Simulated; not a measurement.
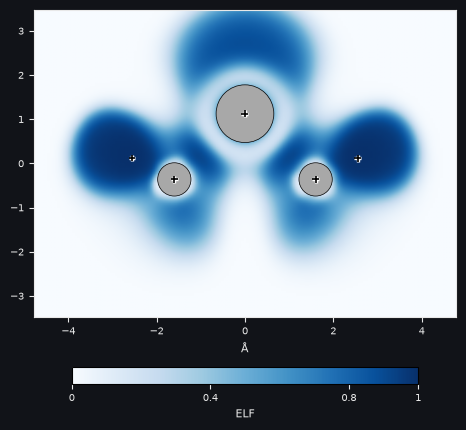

The ELF on a plane through atoms (crosses mark nuclei in the plane; grey discs cover the cores).

Method: RKS PBE0-D4/def2-TZVP.

Candidates:
A. C2H7Sb
B. C9H14OTi
C. C4MoN4O4

Q: Which candidate gave the map?

A: Candidate A: C2H7Sb on the plane of atoms C2, Sb1 and C6, which holds Sb, C and H. C–Sb (2.18 Å): the ELF peaks at about 0.90 in the valence shell of C, 0.8 Å from its nucleus, and drops to about 0.20 between the two atoms. C–H (1.10 Å): the ELF climbs to about 1 towards the hydrogen, as it does in any bond to H; a covalent bond by its length.

Time and hardware: 3 timed runs behind this (PBE0-D4/def2-TZVP single point) needed 1.9 to 37 s of wall time each, on 4 threads of Arm Neoverse V1 or Intel Xeon Platinum 8259CL. Shared hosts; development build.
